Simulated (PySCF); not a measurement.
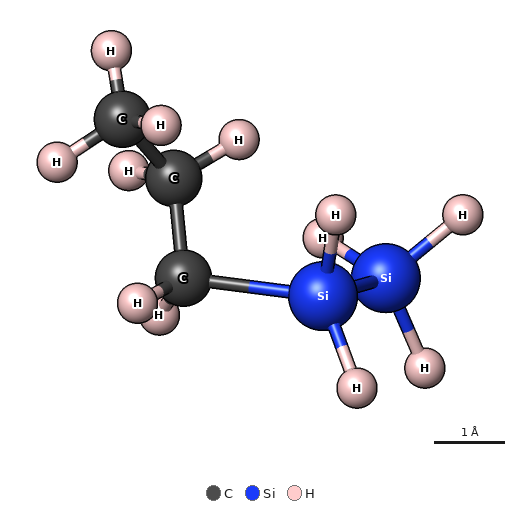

Fig. 1: The structure as given in the input (ball-and-stick view, seen at a tilt). Bond lengths as drawn: C–C 1.50 to 1.56 Å, C–H 1.04 to 1.15 Å, C–Si 2.09 Å, H–Si 1.45 to 1.51 Å and Si–Si 2.28 Å.

## NMR shielding calculation of C$_{3}$H$_{12}$Si$_{2}$

The run: NMR shielding calculation of C$_{3}$H$_{12}$Si$_{2}$, SMILES CCC[SiH2][SiH3]. Method and program: GIAO PBE0/pcSseg-1 NMR shielding, non-relativistic, gas phase (PySCF 2.14.0).

The geometry comes from this level: GFN2-xTB, MD frame at 1000 fs, 600 K. It belongs to a series of runs on one base structure; here: MD frame at 1000 fs, 600 K. Figures and captions count atoms from 1; the log counts them from 0 in places.

### Input
```
{"job": {"kind": "nmr", "xc": "PBE0", "basis": "pcSseg-1", "pop": false}, "charge": 0, "multiplicity": 1}
C      0.549700     0.933100     2.356900
C     -0.979300     1.101400     2.085800
C     -1.602800    -0.041600     1.349100
Si    -2.006000     0.693600    -0.560500
Si    -3.678100     2.169100    -0.094500
H      0.989100     1.687500     2.917600
H      0.379700    -0.009600     2.969400
H      1.026600     0.821900     1.399800
H     -1.104800     2.129900     1.637800
H     -1.356800     1.149500     3.079900
H     -2.501800    -0.287800     1.946400
H     -0.972900    -1.004300     1.303300
H     -0.659700     1.321100    -0.851400
H     -2.537100    -0.238200    -1.630100
H     -3.396700     3.432400    -0.742300
H     -4.998100     1.694300    -0.657100
H     -3.824000     2.490300     1.328100
```

The first line tells a small driver script what to run in PySCF; the rest is the geometry in Å.

Hardware: 1 CPU thread, shared host.

Launch command:
```bash
OMP_NUM_THREADS=1 python <driver script> task.json out
```

### Log
```
coarse grid: 13952 points
cycle   1  E = -699.9734518723  dE = -6.882e-02  |g| = 3.594e-01  |ddm| = 3.394e+00
cycle   2  E = -699.9546046567  dE =  1.885e-02  |g| = 4.464e-01  |ddm| = 7.283e-01
cycle   3  E = -700.0093516630  dE = -5.475e-02  |g| = 4.336e-02  |ddm| = 4.384e-01
cycle   4  E = -700.0097323826  dE = -3.807e-04  |g| = 2.222e-02  |ddm| = 5.840e-02
cycle   5  E = -700.0098569717  dE = -1.246e-04  |g| = 3.457e-03  |ddm| = 2.039e-02
cycle   6  E = -700.0098597658  dE = -2.794e-06  |g| = 4.557e-04  |ddm| = 3.982e-03
final grid: 121944 points
cycle   7  E = -700.0387830275  dE = -2.582e-05  |g| = 6.209e-03  |ddm| = 2.371e-02
cycle   8  E = -700.0387768545  dE =  6.173e-06  |g| = 7.764e-03  |ddm| = 1.223e-02
cycle   9  E = -700.0387928838  dE = -1.603e-05  |g| = 6.841e-04  |ddm| = 7.126e-03
cycle  10  E = -700.0387929947  dE = -1.110e-07  |g| = 1.930e-04  |ddm| = 7.993e-04
cycle  11  E = -700.0387930041  dE = -9.379e-09  |g| = 3.337e-05  |ddm| = 1.764e-04
cycle  12  E = -700.0387930044  dE = -2.603e-10  |g| = 8.058e-06  |ddm| = 5.341e-05
```

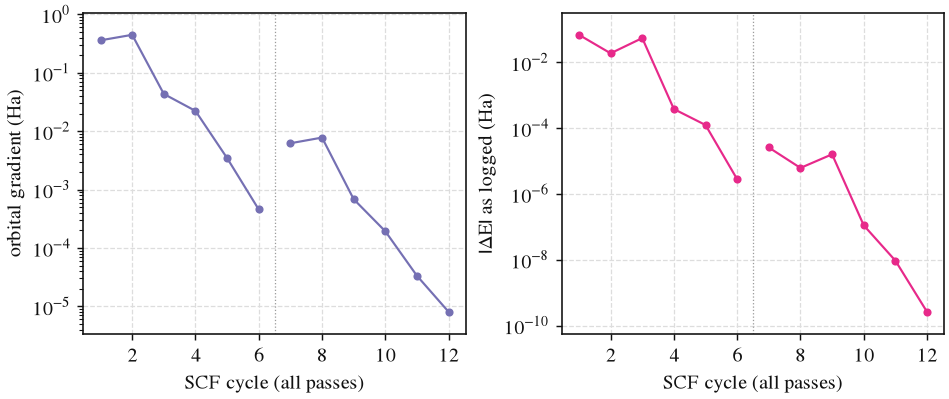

Fig. 2: Convergence of the self-consistent field: orbital gradient and size of the energy change against the SCF cycle. The dotted line marks the change from a coarse to the final integration grid. The first 6 cycles use a coarse grid, the final grid takes over at cycle 7, and the field converges after 12 cycles in all.

```
converged SCF energy = -700.0387930044

GIAO shielding tensors (ppm)
atom      isotropic    diamagn.    paramagn.     s11        s22        s33       span
  0 C      164.826     249.762     -84.936    141.355    174.147    178.977     37.623
  1 C      162.367     247.856     -85.488    149.336    164.697    173.069     23.733
  2 C      162.525     249.213     -86.688    140.242    160.874    186.460     46.219
  3 Si     415.279     879.410    -464.131    360.239    431.641    453.957     93.718
  4 Si     461.869     879.605    -417.736    429.718    473.208    482.682     52.964
  5 H       31.701      31.298       0.403     27.336     28.599     39.167     11.831
  6 H       28.884      29.996      -1.112     23.589     27.835     35.227     11.638
  7 H       30.787      32.489      -1.702     26.216     30.661     35.483      9.266
  8 H       29.815      31.237      -1.422     24.096     31.210     34.141     10.045
  9 H       30.336      31.745      -1.410     24.679     29.860     36.468     11.789
 10 H       29.528      31.350      -1.821     25.545     27.391     35.649     10.104
 11 H       29.271      31.205      -1.934     25.364     27.737     34.710      9.346
 12 H       27.466      29.593      -2.127     23.781     26.727     31.891      8.109
 13 H       26.800      28.733      -1.933     23.155     24.355     32.889      9.734
 14 H       28.326      28.416      -0.090     24.862     26.008     34.109      9.246
 15 H       27.600      27.442       0.158     24.338     25.088     33.374      9.036
 16 H       28.297      28.637      -0.340     24.214     27.968     32.709      8.494
```

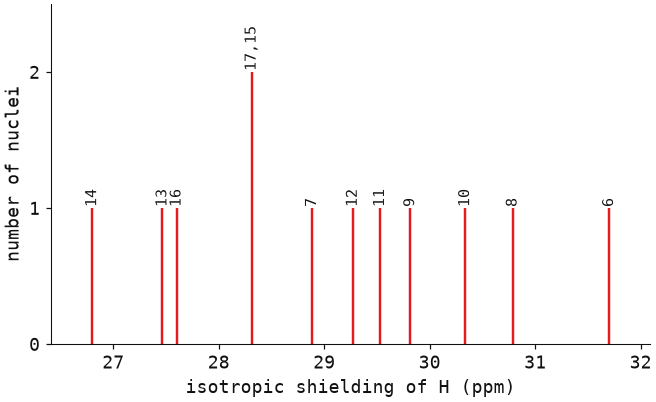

Fig. 3: Isotropic shieldings of the hydrogen nuclei in this fixed geometry, labelled by atom number; shielding grows to the right, so chemical shift grows to the left. The least shielded is H14 (26.8 ppm), the most shielded H6 (31.7 ppm).

### Key numbers

```json
{"quantity": "outcome", "value": "converged"}
{"quantity": "total energy", "value": "−700.038793 hartree"}
{"quantity": "HOMO", "value": "−7.80 eV"}
{"quantity": "LUMO", "value": "−0.29 eV"}
{"quantity": "dipole moment", "value": "0.62 D"}
{"quantity": "isotropic shielding, C", "value": "162.4 to 164.8 ppm"}
{"quantity": "isotropic shielding, Si", "value": "415.3 to 461.9 ppm"}
{"quantity": "isotropic shielding, H", "value": "26.8 to 31.7 ppm"}
{"quantity": "wall time", "value": "49 s"}
{"quantity": "peak memory", "value": "0.76 GiB"}
```

Hardware used: one thread of Intel Xeon at 2.5 GHz. The machine was shared with other jobs.
